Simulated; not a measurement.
SiH3O (SMILES O[SiH2]): methods side by side

SiH3O has 5 atoms, charge 0, and is taken as a doublet. As SMILES, `O[SiH2]`. The coordinates come from a GFN2-xTB relaxation. This is one conformer, not always the lowest.

```xyz
5

O     0.5573   -0.4338    0.7985
Si    0.0019    0.3419   -0.5339
H     0.7257   -1.3707    0.8148
H    -1.2448   -0.2536   -1.0008
H    -0.0401    1.7160   -0.0786
```

Quantity: the energy change with the Si2–H5 bond stretched from 1.448 to 2.172 Å, in eV. The values are calculated.

```
          level                    kind  program  value (eV)  CPU time (all runs)
     UHF/STO-3G            Hartree–Fock  unnamed        2.88               0.22 s
    UPBE/STO-3G                     GGA  unnamed        2.33                3.2 s
  UBHLYP/STO-3G           global hybrid  unnamed        2.79                3.2 s
   UPBE0/STO-3G           global hybrid  unnamed        2.65                3.5 s
 U-wB97X/STO-3G  range-separated hybrid  unnamed        2.83                 18 s
  UHSE06/STO-3G  range-separated hybrid  unnamed        2.65                4.2 s
 UB2PLYP/STO-3G           double hybrid  unnamed        2.69                3.8 s
 RPA@PBE/STO-3G                     RPA  unnamed        2.44                3.8 s
    UMP2/STO-3G     perturbation theory  unnamed        2.92               0.24 s
UBCCD(T)/STO-3G   coupled cluster or CI  unnamed        2.48               0.56 s
```

The first shape isn't each level's own minimum. The values span 2.33 to 2.92 eV. Spin contamination of the reference (⟨S²⟩ at least 0.1 too high) touches UHF/STO-3G, UBHLYP/STO-3G, UB2PLYP/STO-3G, UMP2/STO-3G, UBCCD(T)/STO-3G. All rows use very small basis sets, so none should be taken for the real molecule's value. Times are those of the runs behind each value, whatever else they computed, on shared processors: orders of magnitude only.

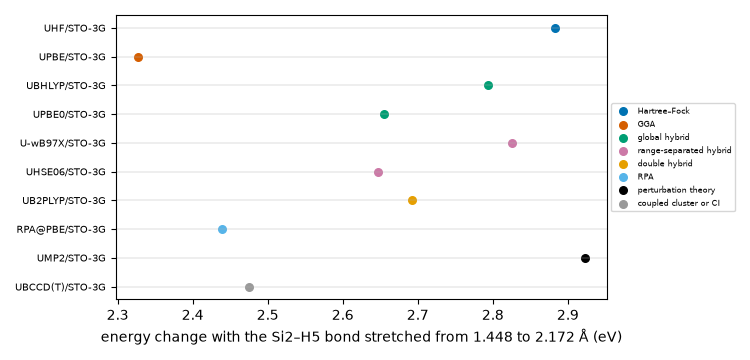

The values of the table, level by level.

Timing: 20 timed runs behind this (inputs of 5 atoms) took 0.1 to 9.6 s of wall time each (median 1.7 s), on one thread of Arm Neoverse V1. Launch command of the longest: `dft run job.yaml --threads 1 --pin off --max-ram 2610MiB --events-out events.jsonl --progress --plain --runs-dir runs`. The hosts were shared, and the program was a development build.
